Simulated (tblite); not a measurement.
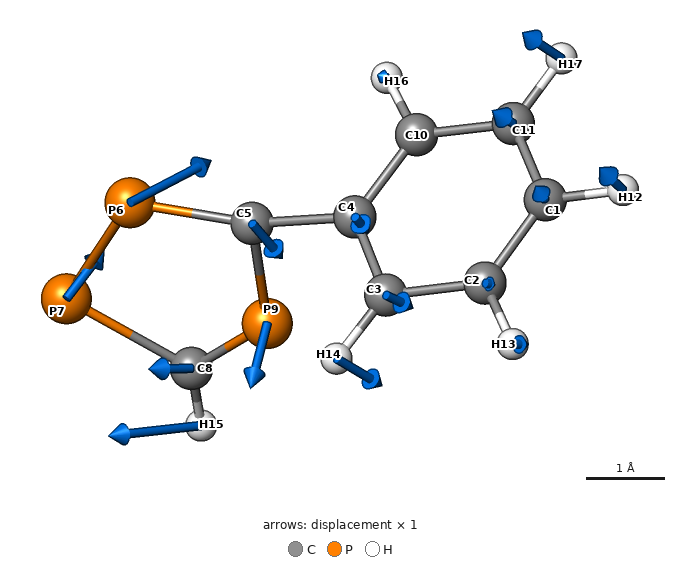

A relaxation of C$_{8}$H$_{6}$P$_{3}$ (charge −1). The starting structure is drawn; blue arrows show the displacements, at their true length. The two geometries are superimposed by the best rigid fit.

Style: ball-and-stick. Shown from a free direction.

Computed with tblite 0.8.0, GFN2-xTB geometry optimisation, gas phase. 

> What happened in the run?

The largest move after the best rigid fit is that of P6, 1.54 Å. By element the largest moves are P 1.54 Å, H 1.50 Å, C 0.85 Å. Some distances before and after: P6–P9 2.559 → 3.051 Å, P7–P9 2.726 → 3.048 Å, P6–P7 2.282 → 2.083 Å, C8–P9 1.557 → 1.720 Å. Among the angles between lasting bonds that change: C4–C5–P6 163.0° → 119.9°, C5–P9–C8 132.9° → 97.7°, P6–C5–P9 92.5° → 120.4°. Among other motions, torsion angles change about C4–C5 by about 65°. Over 102 geometry steps the energy falls by 4.089 eV. The run took 1.2 s on 1 thread of Arm Neoverse V1 (shared host).
